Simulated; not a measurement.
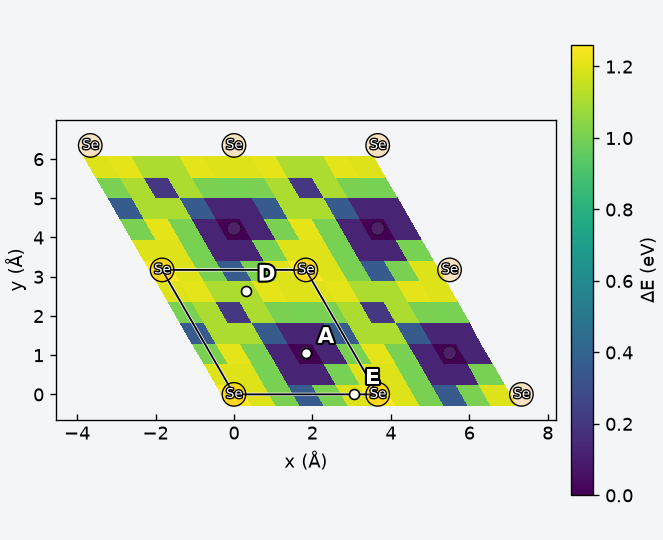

CH on a two-dimensional sheet of ZrSe₂ of the 1H type (3 atoms of substrate and one adsorbate in a 1 × 1 cell). CH is moved over the surface cell; relaxed at each place: the height of the adsorbate's atoms; substrate rigid; the origin of the map has the adsorbate above Se2. Places are given modulo a cell vector. The map is drawn in real space over the plane of the surface. The scan uses a 6 × 6 grid; 10 points were computed and 26 follow by symmetry. All energies are given in eV relative to the lowest grid point. At some places the adsorbate sinks to or below the level of the top layer. The magnetic moment jumps between some neighbouring points. With one adsorbate in each 1 × 1 cell, its nearest image is 3.7 Å away, so neighbouring adsorbates interact. Theory: DFT PBE+D3(BJ), scalar-relativistic, plane waves, PAW. Settings: cutoff 420 eV, k-mesh 9×9×1, gaussian smearing 0.05 eV, spin-polarised.

Drawn: one coloured cell a grid point, labelled circles for the atoms of the top layer and small ones for the second layer, the outline of one cell of the 2 × 2 shown, lettered points.

**Is E the lowest point of the computed grid?**

No. E lies 1.19 eV above the lowest grid point, which is at a threefold hollow over a second-layer Zr atom, (4/6, 2/6) of the cell vectors.

**Rank the lettered points by energy, lowest first.**

A (0.00 eV), D (1.11 eV), E (1.19 eV).

PAW datasets: the set soft_1.

Time and hardware: the run behind this (5 atoms in its input) needed 38 min of wall time on one thread of Arm Neoverse V1. Command: `dft run input.yaml --threads 1 --pin off --max-ram 3072MiB --backend cpu --events-out ev --progress --plain --runs-dir out`. The host was shared, so the time is rough. The program was a development build.
